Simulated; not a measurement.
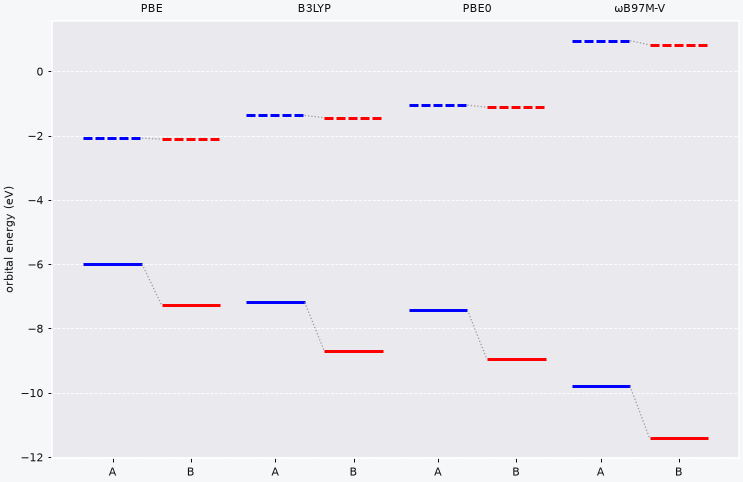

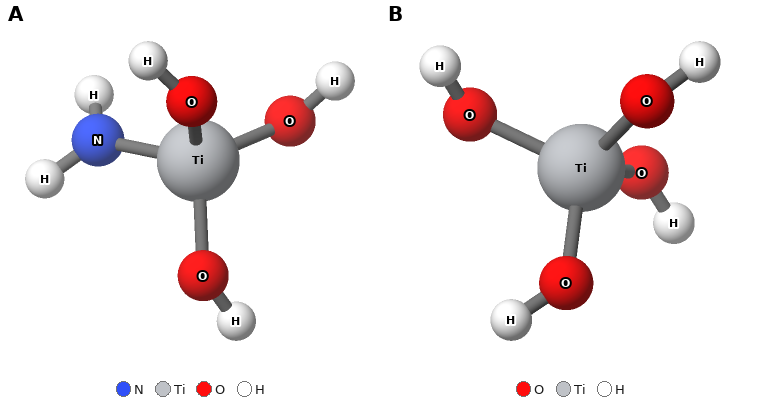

One change: A, TiNH₅O₃ (SMILES [NH2][Ti]([OH])([OH])[OH]), becomes B, TiH₄O₄ (SMILES [OH][Ti]([OH])([OH])[OH]). NH₂ on Ti is replaced by OH. HOMO (solid) and LUMO (dashed) computed in def2-TZVPP at PBE0-D4/def2-TZVP geometries, both minima by their frequencies, gas phase. Empty levels above zero depend strongly on the basis.

Question: What does the change do to HOMO and LUMO?

Answer: PBE: the HOMO falls by 1.27 eV, the LUMO falls by 0.03 eV, and the separation goes from 3.92 to 5.16 eV. B3LYP: the HOMO falls by 1.51 eV, the LUMO falls by 0.08 eV, and the separation goes from 5.82 to 7.26 eV. PBE0: the HOMO falls by 1.54 eV, the LUMO falls by 0.07 eV, and the separation goes from 6.37 to 7.85 eV. ωB97M-V: the HOMO falls by 1.62 eV, the LUMO falls by 0.13 eV, and the separation goes from 10.75 to 12.24 eV.

Question: Do the functionals agree on the effect?

Answer: They agree on the direction for both levels; the HOMO shift lies between −1.62 and −1.27 eV and the LUMO shift between −0.13 and −0.03 eV, while the separations themselves differ by up to 7.1 eV between functionals.
